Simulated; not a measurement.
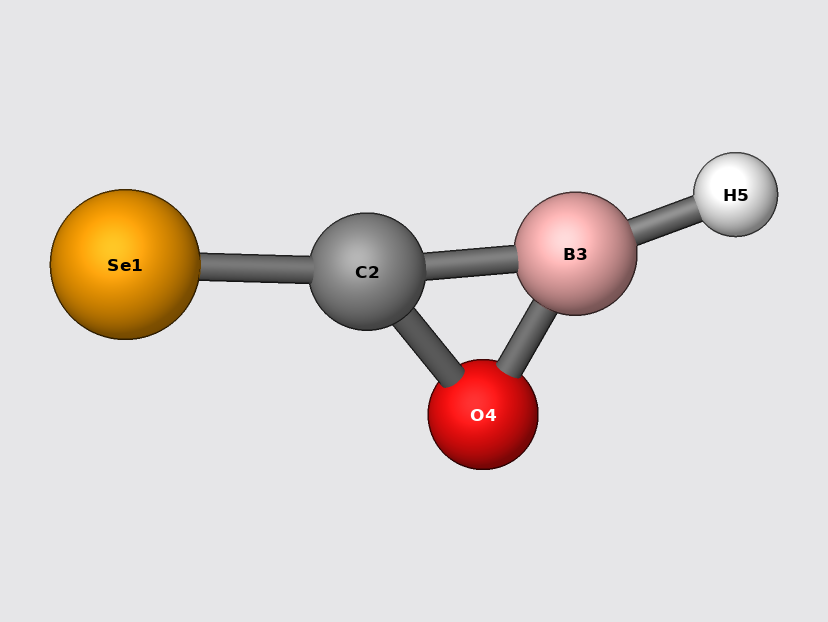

The questions are on Mulliken charges. The computed structure is the end point of a PBE-D4/def2-SVP optimisation. No frequency run is at hand to confirm it as a minimum. Method: RKS PBE-D4/def2-SVP.

List the Mulliken charges.

```tsv
atom	value (e)
Se1	−0.04
C2	0.17
B3	−0.09
O4	−0.07
H5	0.03
```

Mulliken values depend strongly on the basis set and can even reverse the polarity of a bond.

Run time: the run behind this (5 atoms in its input) needed 11 s on 2 threads of Arm Neoverse V1. The host was shared, so the time is rough. The program was a development build.
